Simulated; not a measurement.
CH3BBr (SMILES C[B]Br) (doublet)

Input

```
crystal:
  periodic: [false, false, false]
  atoms:
    - {symbol: C, position_ang: [-0.431795, 0.325442, 0.975226]}
    - {symbol: B, position_ang: [0.871036, 1.112203, 0.655922]}
    - {symbol: Br, position_ang: [2.332499, 1.403407, 1.860467]}
    - {symbol: H, position_ang: [-1.137027, 1.038882, 1.431665]}
    - {symbol: H, position_ang: [-0.918505, -0.064954, 0.074793]}
    - {symbol: H, position_ang: [-0.287592, -0.490758, 1.695270]}
basis:
  gaussian:
    orbitals: def2-TZVPD
magnetization:
  spin_polarized: true
  initial_magnetization: 1
hamiltonian:
  xc: pbe0
output: {forces: true, orbitals: {seedname: orbitals}}
```

Command:

```sh
dft run input.yaml --threads 1 --pin off --max-ram 2610MiB --events-out events.jsonl --progress --plain --runs-dir runs
```

Geometry: B3LYP/6-31G*.

Method: isolated molecule in a Gaussian basis; Kohn-Sham density functional theory, functional PBE0.

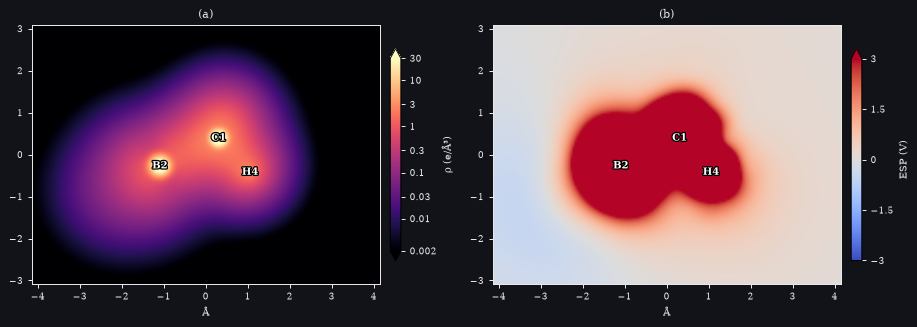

Figure 1. (a) electron density; (b) molecular electrostatic potential on the plane of atoms B2, C1 and H4.

**Read the bonding off the picture.**

The section cuts through C, B and H sites. C–B (1.56 Å): ρ is about 1.4 e/Å³ halfway. C–H (1.10 Å): the density is about 1.9 e/Å³ at the midpoint. In this plane, outside the dense part of the molecule, the potential is most negative (−0.5 V) near Br3, which lies off the plane.

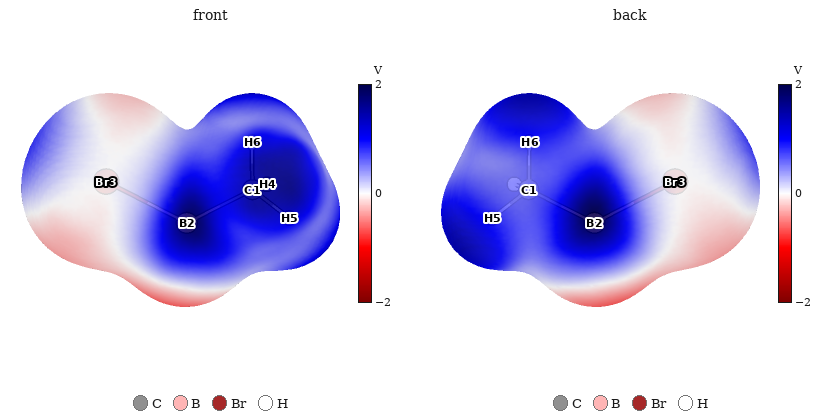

Figure 2. The electrostatic potential painted on the density surface at 0.004 e/bohr³, seen from the front and from behind; red is negative and blue positive.

**Where is the surface potential most negative and most positive?**

The most negative region (about −0.6 V) lies over Br3, the most positive (about +1.9 V) over B2. Br3 shows a σ-hole: about +0.8 V at the tip opposite its bond, against about −0.1 V on its flanks.

**What dipole moment does the calculation give?**

Its dipole moment is 1.52 D.

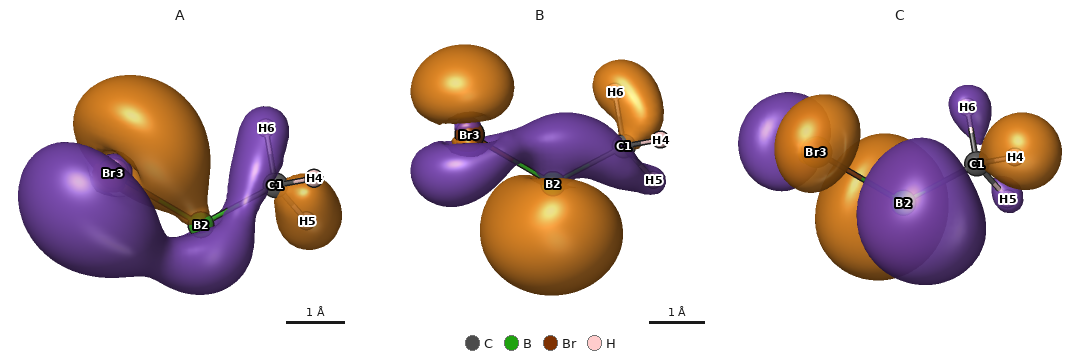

Figure 3. Three frontier orbitals at ±0.1 Å⁻³ᐟ² (orange and purple are the two phases), in no order.

**Order the three orbitals by energy and name them. All are α orbitals.**

A is the HOMO−1 (α) (−9.00 eV). By Hirshfeld shares it lies mainly on Br3 (about 75 %) and B2 (about 15 %); largely a lone pair of Br3. B is the HOMO (α) (−5.83 eV). It lies mainly on B2 (about 60 %), Br3 (about 25 %) and C1 (about 10 %). C is the LUMO (α) (−1.72 eV). Its weight (Hirshfeld) is mainly on B2 (about 60 %), Br3 (about 20 %) and C1 (about 10 %).

**What is the gap between the highest occupied and lowest empty α orbitals?**

4.11 eV between the orbital energies.

The run behind this (6 atoms in its input) took 11 s (wall time) on one thread of Arm Neoverse V2. The host was shared, and the program was a development build.
